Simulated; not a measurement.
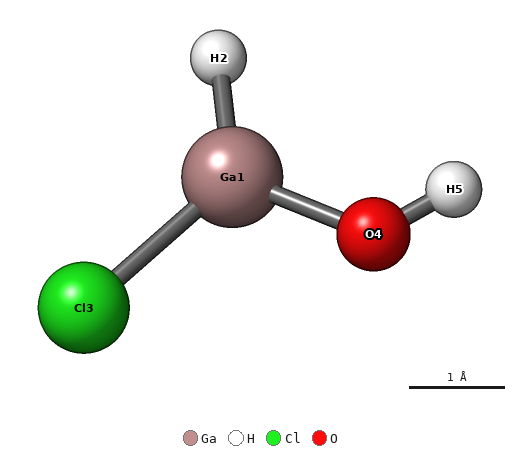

The starting structure (ball-and-stick view, seen at a tilt; atoms are numbered from 1 in the order of the input). Sticks mark near contacts.

# Molecular dynamics of GaH2ClO (part 1 of 2)

- system: GaH2ClO
- method: RKS B3LYP/def2-SVP

It belongs to a series of runs on one base structure; here: dynamics from the last frame of an earlier run. Figures and captions count atoms from 1; the log counts them from 0 in places.

### Input
```yaml
crystal:
  periodic: [false, false, false]
  atoms:
    - { symbol: Ga, position_ang: [0.040874, -0.092225, 0.046608] }
    - { symbol: H, position_ang: [-0.049162, -0.046099, 1.591811] }
    - { symbol: Cl, position_ang: [1.821366, 0.147218, -1.124847] }
    - { symbol: O, position_ang: [-1.293705, -0.375243, -1.110055] }
    - { symbol: H, position_ang: [-2.206574, -0.50647, -0.802691] }
basis:
  gaussian: { orbitals: def2-SVP }
hamiltonian:
  xc: b3lyp
md:
  timestep: 0.5
  n_steps: 100
  ensemble: nve_milne
  temperature: 1000.0
  initial_velocities: maxwell_boltzmann
  seed: 717936
  masses: [{ species: H, mass: 10.0 }]
```

Run as:
```bash
dft run input.yaml --threads 1 --pin off --max-ram 2048MiB --backend cpu --events-out ev --progress --plain --runs-dir out
```

### What the program printed
```
Engine: dft, x86_64-unknown-linux-gnu
Functional definition: B3LYP
  parameter a0 = 0.2
  parameter ax = 0.72
  parameter ac = 0.81
  exchange = (1 - a0 - ax)*slater_x + ax*b88_x + a0*exact_x
  correlation = (1 - ac)*vwn_rpa_c + ac*lyp_c
753 factors; integrals over basis functions are off by at most 3.5e-4 eV
mean field evaluation 1: about -66965.7084 eV, gradient 5.9e1 eV
mean field evaluation 2: about -66920.8911 eV, gradient 1.5e2 eV
mean field evaluation 4: about -66971.6162 eV, gradient 1.0e1 eV
mean field evaluation 8: about -66971.7766 eV, gradient 9.3e-2 eV
mean field -66971.77667446 eV, -2461.1673976858 hartree, gradient 4.4e-5 eV, S^2 0.000000; 0 other end points of the search recorded, 0 dependent functions left out
the calculation of the forces begins
reference -66971.77689146 eV, -2461.1674056602 hartree; 29, 29 occupied and 45, 45 virtual orbitals, 753 factors
md step     0: t =     0.00 fs  T =  1000.0 K  F+E_penalty+E_count = -66971.77667446 eV  E_kin = 0.387780 eV  conserved = -66971.38889446 eV  (26 SCF iters)
these checks for a lower state are left out or cut short: starts, cluster_reference, orbital_swaps, neighbouring_geometries, increment
753 factors; integrals over basis functions are off by at most 3.5e-4 eV
mean field evaluation 16: about -66971.7692 eV, gradient 5.3e-1 eV
mean field -66971.77435714 eV, -2461.1673125259 hartree, gradient 2.2e-5 eV, S^2 0.000000; 0 other end points of the search recorded, 0 dependent functions left out
the calculation of the forces begins
reference -66971.77457415 eV, -2461.1673205007 hartree; 29, 29 occupied and 45, 45 virtual orbitals, 753 factors
md step     1: t =     0.50 fs  T =   994.1 K  F+E_penalty+E_count = -66971.77435714 eV  E_kin = 0.385473 eV  conserved = -66971.38888430 eV  (28 SCF iters)
[... from here on the SCF iterations and repeated set-up lines of each step are left out, up to the last step ...]
md step     2: t =     1.00 fs  T =   982.1 K  F+E_penalty+E_count = -66971.76970892 eV  E_kin = 0.380821 eV  conserved = -66971.38888834 eV  (28 SCF iters)
md step     3: t =     1.50 fs  T =   964.7 K  F+E_penalty+E_count = -66971.76298696 eV  E_kin = 0.374097 eV  conserved = -66971.38888998 eV  (27 SCF iters)
md step     4: t =     2.00 fs  T =   942.9 K  F+E_penalty+E_count = -66971.75452415 eV  E_kin = 0.365635 eV  conserved = -66971.38888896 eV  (27 SCF iters)
md step     5: t =     2.50 fs  T =   917.6 K  F+E_penalty+E_count = -66971.74470074 eV  E_kin = 0.355812 eV  conserved = -66971.38888873 eV  (27 SCF iters)
md step     6: t =     3.00 fs  T =   889.8 K  F+E_penalty+E_count = -66971.73392183 eV  E_kin = 0.345032 eV  conserved = -66971.38889002 eV  (27 SCF iters)
md step     7: t =     3.50 fs  T =   860.6 K  F+E_penalty+E_count = -66971.72259574 eV  E_kin = 0.333707 eV  conserved = -66971.38888896 eV  (27 SCF iters)
md step     8: t =     4.00 fs  T =   831.0 K  F+E_penalty+E_count = -66971.71111710 eV  E_kin = 0.322228 eV  conserved = -66971.38888881 eV  (27 SCF iters)
md step     9: t =     4.50 fs  T =   801.9 K  F+E_penalty+E_count = -66971.69985041 eV  E_kin = 0.310961 eV  conserved = -66971.38888967 eV  (22 SCF iters)
md step    10: t =     5.00 fs  T =   774.2 K  F+E_penalty+E_count = -66971.68911720 eV  E_kin = 0.300228 eV  conserved = -66971.38888912 eV  (22 SCF iters)
md step    11: t =     5.50 fs  T =   748.6 K  F+E_penalty+E_count = -66971.67918639 eV  E_kin = 0.290297 eV  conserved = -66971.38888907 eV  (22 SCF iters)
md step    12: t =     6.00 fs  T =   725.6 K  F+E_penalty+E_count = -66971.67026659 eV  E_kin = 0.281377 eV  conserved = -66971.38888943 eV  (22 SCF iters)
md step    13: t =     6.50 fs  T =   705.6 K  F+E_penalty+E_count = -66971.66250016 eV  E_kin = 0.273611 eV  conserved = -66971.38888927 eV  (22 SCF iters)
md step    14: t =     7.00 fs  T =   688.7 K  F+E_penalty+E_count = -66971.65596186 eV  E_kin = 0.267073 eV  conserved = -66971.38888931 eV  (22 SCF iters)
md step    15: t =     7.50 fs  T =   675.0 K  F+E_penalty+E_count = -66971.65065903 eV  E_kin = 0.261770 eV  conserved = -66971.38888929 eV  (22 SCF iters)
md step    16: t =     8.00 fs  T =   664.4 K  F+E_penalty+E_count = -66971.64653458 eV  E_kin = 0.257645 eV  conserved = -66971.38888985 eV  (21 SCF iters)
md step    17: t =     8.50 fs  T =   656.5 K  F+E_penalty+E_count = -66971.64347453 eV  E_kin = 0.254585 eV  conserved = -66971.38888998 eV  (22 SCF iters)
md step    18: t =     9.00 fs  T =   651.0 K  F+E_penalty+E_count = -66971.64132060 eV  E_kin = 0.252431 eV  conserved = -66971.38888971 eV  (22 SCF iters)
md step    19: t =     9.50 fs  T =   647.3 K  F+E_penalty+E_count = -66971.63988259 eV  E_kin = 0.250992 eV  conserved = -66971.38889063 eV  (25 SCF iters)
md step    20: t =    10.00 fs  T =   644.9 K  F+E_penalty+E_count = -66971.63895843 eV  E_kin = 0.250068 eV  conserved = -66971.38889084 eV  (26 SCF iters)
md step    21: t =    10.50 fs  T =   643.3 K  F+E_penalty+E_count = -66971.63835612 eV  E_kin = 0.249466 eV  conserved = -66971.38888990 eV  (25 SCF iters)
md step    22: t =    11.00 fs  T =   642.2 K  F+E_penalty+E_count = -66971.63791497 eV  E_kin = 0.249024 eV  conserved = -66971.38889067 eV  (26 SCF iters)
md step    23: t =    11.50 fs  T =   641.2 K  F+E_penalty+E_count = -66971.63752826 eV  E_kin = 0.248637 eV  conserved = -66971.38889091 eV  (26 SCF iters)
md step    24: t =    12.00 fs  T =   640.2 K  F+E_penalty+E_count = -66971.63716125 eV  E_kin = 0.248271 eV  conserved = -66971.38888983 eV  (26 SCF iters)
md step    25: t =    12.50 fs  T =   639.5 K  F+E_penalty+E_count = -66971.63686292 eV  E_kin = 0.247972 eV  conserved = -66971.38889071 eV  (26 SCF iters)
md step    26: t =    13.00 fs  T =   639.2 K  F+E_penalty+E_count = -66971.63676819 eV  E_kin = 0.247877 eV  conserved = -66971.38889097 eV  (26 SCF iters)
md step    27: t =    13.50 fs  T =   640.0 K  F+E_penalty+E_count = -66971.63708805 eV  E_kin = 0.248198 eV  conserved = -66971.38888998 eV  (26 SCF iters)
md step    28: t =    14.00 fs  T =   642.6 K  F+E_penalty+E_count = -66971.63808730 eV  E_kin = 0.249197 eV  conserved = -66971.38889055 eV  (26 SCF iters)
md step    29: t =    14.50 fs  T =   647.7 K  F+E_penalty+E_count = -66971.64005121 eV  E_kin = 0.251161 eV  conserved = -66971.38889067 eV  (26 SCF iters)
md step    30: t =    15.00 fs  T =   655.9 K  F+E_penalty+E_count = -66971.64324256 eV  E_kin = 0.254353 eV  conserved = -66971.38888994 eV  (26 SCF iters)
md step    31: t =    15.50 fs  T =   667.8 K  F+E_penalty+E_count = -66971.64785792 eV  E_kin = 0.258967 eV  conserved = -66971.38889051 eV  (26 SCF iters)
md step    32: t =    16.00 fs  T =   683.6 K  F+E_penalty+E_count = -66971.65398693 eV  E_kin = 0.265096 eV  conserved = -66971.38889066 eV  (26 SCF iters)
md step    33: t =    16.50 fs  T =   703.2 K  F+E_penalty+E_count = -66971.66158291 eV  E_kin = 0.272693 eV  conserved = -66971.38888989 eV  (26 SCF iters)
md step    34: t =    17.00 fs  T =   726.1 K  F+E_penalty+E_count = -66971.67045217 eV  E_kin = 0.281562 eV  conserved = -66971.38889003 eV  (26 SCF iters)
md step    35: t =    17.50 fs  T =   751.4 K  F+E_penalty+E_count = -66971.68025750 eV  E_kin = 0.291368 eV  conserved = -66971.38888976 eV  (26 SCF iters)
md step    36: t =    18.00 fs  T =   777.9 K  F+E_penalty+E_count = -66971.69054664 eV  E_kin = 0.301657 eV  conserved = -66971.38888966 eV  (26 SCF iters)
md step    37: t =    18.50 fs  T =   804.3 K  F+E_penalty+E_count = -66971.70079090 eV  E_kin = 0.311901 eV  conserved = -66971.38888943 eV  (26 SCF iters)
md step    38: t =    19.00 fs  T =   829.2 K  F+E_penalty+E_count = -66971.71043503 eV  E_kin = 0.321546 eV  conserved = -66971.38888943 eV  (26 SCF iters)
md step    39: t =    19.50 fs  T =   851.1 K  F+E_penalty+E_count = -66971.71894790 eV  E_kin = 0.330058 eV  conserved = -66971.38888963 eV  (26 SCF iters)
md step    40: t =    20.00 fs  T =   869.0 K  F+E_penalty+E_count = -66971.72586866 eV  E_kin = 0.336980 eV  conserved = -66971.38888910 eV  (26 SCF iters)
md step    41: t =    20.50 fs  T =   881.8 K  F+E_penalty+E_count = -66971.73084172 eV  E_kin = 0.341953 eV  conserved = -66971.38888883 eV  (25 SCF iters)
md step    42: t =    21.00 fs  T =   889.0 K  F+E_penalty+E_count = -66971.73363994 eV  E_kin = 0.344751 eV  conserved = -66971.38888922 eV  (26 SCF iters)
md step    43: t =    21.50 fs  T =   890.4 K  F+E_penalty+E_count = -66971.73417192 eV  E_kin = 0.345283 eV  conserved = -66971.38888876 eV  (26 SCF iters)
md step    44: t =    22.00 fs  T =   886.0 K  F+E_penalty+E_count = -66971.73247873 eV  E_kin = 0.343590 eV  conserved = -66971.38888873 eV  (26 SCF iters)
md step    45: t =    22.50 fs  T =   876.3 K  F+E_penalty+E_count = -66971.72871980 eV  E_kin = 0.339831 eV  conserved = -66971.38888913 eV  (26 SCF iters)
md step    46: t =    23.00 fs  T =   862.0 K  F+E_penalty+E_count = -66971.72315112 eV  E_kin = 0.334262 eV  conserved = -66971.38888885 eV  (26 SCF iters)
md step    47: t =    23.50 fs  T =   843.8 K  F+E_penalty+E_count = -66971.71610019 eV  E_kin = 0.327211 eV  conserved = -66971.38888891 eV  (26 SCF iters)
md step    48: t =    24.00 fs  T =   822.8 K  F+E_penalty+E_count = -66971.70793989 eV  E_kin = 0.319051 eV  conserved = -66971.38888911 eV  (26 SCF iters)
md step    49: t =    24.50 fs  T =   799.9 K  F+E_penalty+E_count = -66971.69906207 eV  E_kin = 0.310173 eV  conserved = -66971.38888897 eV  (26 SCF iters)
md step    50: t =    25.00 fs  T =   776.1 K  F+E_penalty+E_count = -66971.68985471 eV  E_kin = 0.300966 eV  conserved = -66971.38888893 eV  (26 SCF iters)
md step    51: t =    25.50 fs  T =   752.5 K  F+E_penalty+E_count = -66971.68068199 eV  E_kin = 0.291793 eV  conserved = -66971.38888880 eV  (22 SCF iters)
md step    52: t =    26.00 fs  T =   729.7 K  F+E_penalty+E_count = -66971.67186779 eV  E_kin = 0.282978 eV  conserved = -66971.38889017 eV  (22 SCF iters)
md step    53: t =    26.50 fs  T =   708.6 K  F+E_penalty+E_count = -66971.66367911 eV  E_kin = 0.274789 eV  conserved = -66971.38889029 eV  (22 SCF iters)
md step    54: t =    27.00 fs  T =   689.7 K  F+E_penalty+E_count = -66971.65632419 eV  E_kin = 0.267435 eV  conserved = -66971.38888967 eV  (22 SCF iters)
md step    55: t =    27.50 fs  T =   673.2 K  F+E_penalty+E_count = -66971.64994079 eV  E_kin = 0.261050 eV  conserved = -66971.38889053 eV  (22 SCF iters)
md step    56: t =    28.00 fs  T =   659.4 K  F+E_penalty+E_count = -66971.64459463 eV  E_kin = 0.255704 eV  conserved = -66971.38889071 eV  (22 SCF iters)
md step    57: t =    28.50 fs  T =   648.3 K  F+E_penalty+E_count = -66971.64028093 eV  E_kin = 0.251391 eV  conserved = -66971.38888972 eV  (22 SCF iters)
md step    58: t =    29.00 fs  T =   639.6 K  F+E_penalty+E_count = -66971.63692581 eV  E_kin = 0.248035 eV  conserved = -66971.38889063 eV  (22 SCF iters)
md step    59: t =    29.50 fs  T =   633.1 K  F+E_penalty+E_count = -66971.63439304 eV  E_kin = 0.245502 eV  conserved = -66971.38889080 eV  (22 SCF iters)
md step    60: t =    30.00 fs  T =   628.2 K  F+E_penalty+E_count = -66971.63249244 eV  E_kin = 0.243603 eV  conserved = -66971.38888963 eV  (22 SCF iters)
md step    61: t =    30.50 fs  T =   624.3 K  F+E_penalty+E_count = -66971.63099060 eV  E_kin = 0.242100 eV  conserved = -66971.38889095 eV  (22 SCF iters)
md step    62: t =    31.00 fs  T =   620.8 K  F+E_penalty+E_count = -66971.62962617 eV  E_kin = 0.240735 eV  conserved = -66971.38889109 eV  (22 SCF iters)
md step    63: t =    31.50 fs  T =   616.9 K  F+E_penalty+E_count = -66971.62812651 eV  E_kin = 0.239237 eV  conserved = -66971.38888958 eV  (25 SCF iters)
md step    64: t =    32.00 fs  T =   612.0 K  F+E_penalty+E_count = -66971.62622675 eV  E_kin = 0.237336 eV  conserved = -66971.38889096 eV  (26 SCF iters)
md step    65: t =    32.50 fs  T =   605.5 K  F+E_penalty+E_count = -66971.62369115 eV  E_kin = 0.234800 eV  conserved = -66971.38889110 eV  (26 SCF iters)
md step    66: t =    33.00 fs  T =   596.8 K  F+E_penalty+E_count = -66971.62033440 eV  E_kin = 0.231445 eV  conserved = -66971.38888951 eV  (26 SCF iters)
md step    67: t =    33.50 fs  T =   585.8 K  F+E_penalty+E_count = -66971.61604218 eV  E_kin = 0.227151 eV  conserved = -66971.38889096 eV  (27 SCF iters)
md step    68: t =    34.00 fs  T =   572.2 K  F+E_penalty+E_count = -66971.61078857 eV  E_kin = 0.221897 eV  conserved = -66971.38889109 eV  (26 SCF iters)
md step    69: t =    34.50 fs  T =   556.4 K  F+E_penalty+E_count = -66971.60464785 eV  E_kin = 0.215758 eV  conserved = -66971.38888960 eV  (26 SCF iters)
md step    70: t =    35.00 fs  T =   538.7 K  F+E_penalty+E_count = -66971.59779890 eV  E_kin = 0.208908 eV  conserved = -66971.38889095 eV  (26 SCF iters)
md step    71: t =    35.50 fs  T =   520.0 K  F+E_penalty+E_count = -66971.59051906 eV  E_kin = 0.201628 eV  conserved = -66971.38889109 eV  (22 SCF iters)
md step    72: t =    36.00 fs  T =   501.0 K  F+E_penalty+E_count = -66971.58316726 eV  E_kin = 0.194277 eV  conserved = -66971.38888990 eV  (22 SCF iters)
md step    73: t =    36.50 fs  T =   482.9 K  F+E_penalty+E_count = -66971.57615668 eV  E_kin = 0.187266 eV  conserved = -66971.38889102 eV  (22 SCF iters)
md step    74: t =    37.00 fs  T =   466.8 K  F+E_penalty+E_count = -66971.56991718 eV  E_kin = 0.181026 eV  conserved = -66971.38889114 eV  (22 SCF iters)
md step    75: t =    37.50 fs  T =   453.8 K  F+E_penalty+E_count = -66971.56485309 eV  E_kin = 0.175963 eV  conserved = -66971.38889037 eV  (22 SCF iters)
md step    76: t =    38.00 fs  T =   444.6 K  F+E_penalty+E_count = -66971.56130101 eV  E_kin = 0.172410 eV  conserved = -66971.38889103 eV  (22 SCF iters)
md step    77: t =    38.50 fs  T =   439.9 K  F+E_penalty+E_count = -66971.55949173 eV  E_kin = 0.170600 eV  conserved = -66971.38889140 eV  (22 SCF iters)
md step    78: t =    39.00 fs  T =   440.0 K  F+E_penalty+E_count = -66971.55952285 eV  E_kin = 0.170632 eV  conserved = -66971.38889120 eV  (22 SCF iters)
md step    79: t =    39.50 fs  T =   444.7 K  F+E_penalty+E_count = -66971.56134903 eV  E_kin = 0.172458 eV  conserved = -66971.38889130 eV  (22 SCF iters)
md step    80: t =    40.00 fs  T =   453.6 K  F+E_penalty+E_count = -66971.56478520 eV  E_kin = 0.175894 eV  conserved = -66971.38889127 eV  (22 SCF iters)
md step    81: t =    40.50 fs  T =   465.8 K  F+E_penalty+E_count = -66971.56952750 eV  E_kin = 0.180636 eV  conserved = -66971.38889136 eV  (23 SCF iters)
md step    82: t =    41.00 fs  T =   480.4 K  F+E_penalty+E_count = -66971.57518684 eV  E_kin = 0.186296 eV  conserved = -66971.38889092 eV  (23 SCF iters)
md step    83: t =    41.50 fs  T =   496.3 K  F+E_penalty+E_count = -66971.58132813 eV  E_kin = 0.192437 eV  conserved = -66971.38889085 eV  (23 SCF iters)
md step    84: t =    42.00 fs  T =   512.2 K  F+E_penalty+E_count = -66971.58751268 eV  E_kin = 0.198621 eV  conserved = -66971.38889139 eV  (23 SCF iters)
md step    85: t =    42.50 fs  T =   527.2 K  F+E_penalty+E_count = -66971.59333668 eV  E_kin = 0.204446 eV  conserved = -66971.38889060 eV  (25 SCF iters)
md step    86: t =    43.00 fs  T =   540.4 K  F+E_penalty+E_count = -66971.59846076 eV  E_kin = 0.209570 eV  conserved = -66971.38889040 eV  (23 SCF iters)
md step    87: t =    43.50 fs  T =   551.2 K  F+E_penalty+E_count = -66971.60263140 eV  E_kin = 0.213740 eV  conserved = -66971.38889128 eV  (23 SCF iters)
md step    88: t =    44.00 fs  T =   559.1 K  F+E_penalty+E_count = -66971.60568981 eV  E_kin = 0.216800 eV  conserved = -66971.38889028 eV  (23 SCF iters)
md step    89: t =    44.50 fs  T =   563.9 K  F+E_penalty+E_count = -66971.60757190 eV  E_kin = 0.218682 eV  conserved = -66971.38889028 eV  (22 SCF iters)
md step    90: t =    45.00 fs  T =   565.8 K  F+E_penalty+E_count = -66971.60829979 eV  E_kin = 0.219409 eV  conserved = -66971.38889104 eV  (22 SCF iters)
md step    91: t =    45.50 fs  T =   565.0 K  F+E_penalty+E_count = -66971.60796885 eV  E_kin = 0.219079 eV  conserved = -66971.38888993 eV  (22 SCF iters)
md step    92: t =    46.00 fs  T =   561.8 K  F+E_penalty+E_count = -66971.60672874 eV  E_kin = 0.217839 eV  conserved = -66971.38888998 eV  (22 SCF iters)
md step    93: t =    46.50 fs  T =   556.7 K  F+E_penalty+E_count = -66971.60476501 eV  E_kin = 0.215874 eV  conserved = -66971.38889106 eV  (23 SCF iters)
md step    94: t =    47.00 fs  T =   550.3 K  F+E_penalty+E_count = -66971.60227921 eV  E_kin = 0.213391 eV  conserved = -66971.38888852 eV  (23 SCF iters)
md step    95: t =    47.50 fs  T =   543.1 K  F+E_penalty+E_count = -66971.59947798 eV  E_kin = 0.210589 eV  conserved = -66971.38888856 eV  (22 SCF iters)
md step    96: t =    48.00 fs  T =   535.5 K  F+E_penalty+E_count = -66971.59654919 eV  E_kin = 0.207660 eV  conserved = -66971.38888946 eV  (22 SCF iters)
md step    97: t =    48.50 fs  T =   528.0 K  F+E_penalty+E_count = -66971.59365527 eV  E_kin = 0.204767 eV  conserved = -66971.38888870 eV  (22 SCF iters)
md step    98: t =    49.00 fs  T =   521.0 K  F+E_penalty+E_count = -66971.59092318 eV  E_kin = 0.202035 eV  conserved = -66971.38888866 eV  (22 SCF iters)
md step    99: t =    49.50 fs  T =   514.6 K  F+E_penalty+E_count = -66971.58843732 eV  E_kin = 0.199548 eV  conserved = -66971.38888930 eV  (22 SCF iters)
these checks for a lower state are left out or cut short: starts, cluster_reference, orbital_swaps, neighbouring_geometries, increment
753 factors; integrals over basis functions are off by at most 3.9e-4 eV
mean field -66971.58623529 eV, -2461.1603991753 hartree, gradient 2.4e-5 eV, S^2 0.000000; 0 other end points of the search recorded, 0 dependent functions left out
the calculation of the forces begins
reference -66971.58645495 eV, -2461.1604072476 hartree; 29, 29 occupied and 45, 45 virtual orbitals, 753 factors
753 factors; integrals over basis functions are off by at most 3.9e-4 eV
mean field evaluation 736: about -66971.5801 eV, gradient 1.4e0 eV
mean field -66971.58623529 eV, -2461.1603991753 hartree, gradient 2.4e-5 eV, S^2 0.000000; 1 other end points of the search recorded, 0 dependent functions left out
the calculation of the forces begins
reference -66971.58645495 eV, -2461.1604072476 hartree; 29, 29 occupied and 45, 45 virtual orbitals, 753 factors
md step   100: t =    50.00 fs  T =   508.9 K  F+E_penalty+E_count = -66971.58623529 eV  E_kin = 0.197347 eV  conserved = -66971.38888877 eV  (25 SCF iters)
```

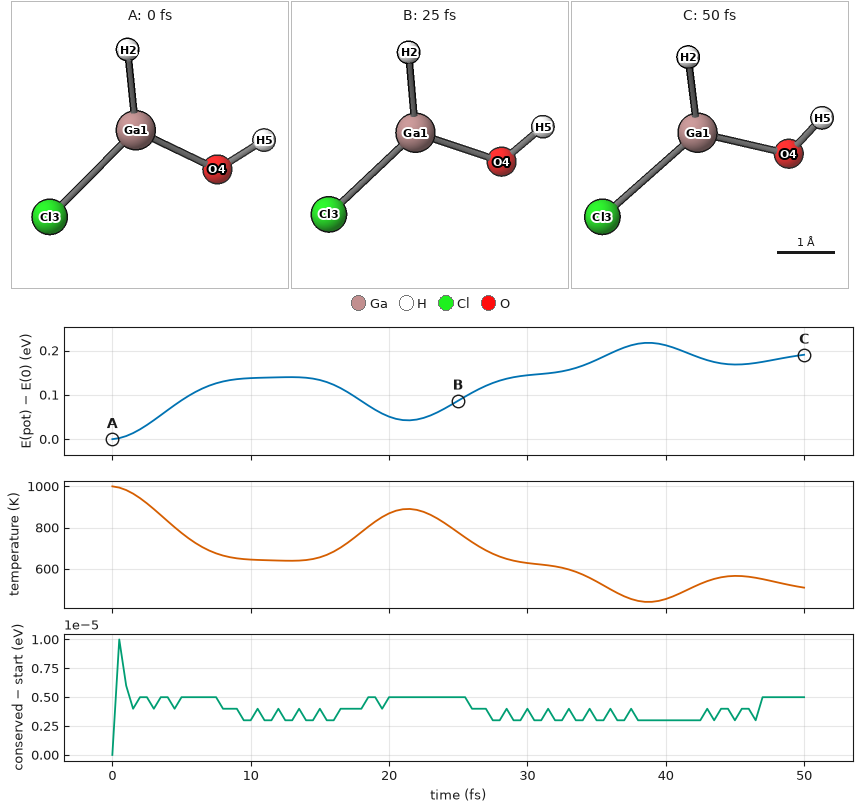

Frames of the molecular dynamics (ball-and-stick, seen at a tilt) above the curves, on which the letters mark them. The trajectory kept here has 101 frames over 50 fs. The temperature starts at 1000 K, ranges from 440 to 1000 K and averages 564 K over the second half. The potential energy ends 0.190 eV above its first value. The conserved quantity stays within 1e-05 eV. After an unweighted best fit of the last frame on the first, the root-mean-square displacement is 0.27 Å.

Run time: the B3LYP/def2-SVP dynamics run behind this (5 atoms in its input) took 3.4 min of wall time on one thread of Intel Xeon Platinum 8375C (Ice Lake), with a peak memory of 0.16 GiB. The host was shared with other jobs. The program was a development build.
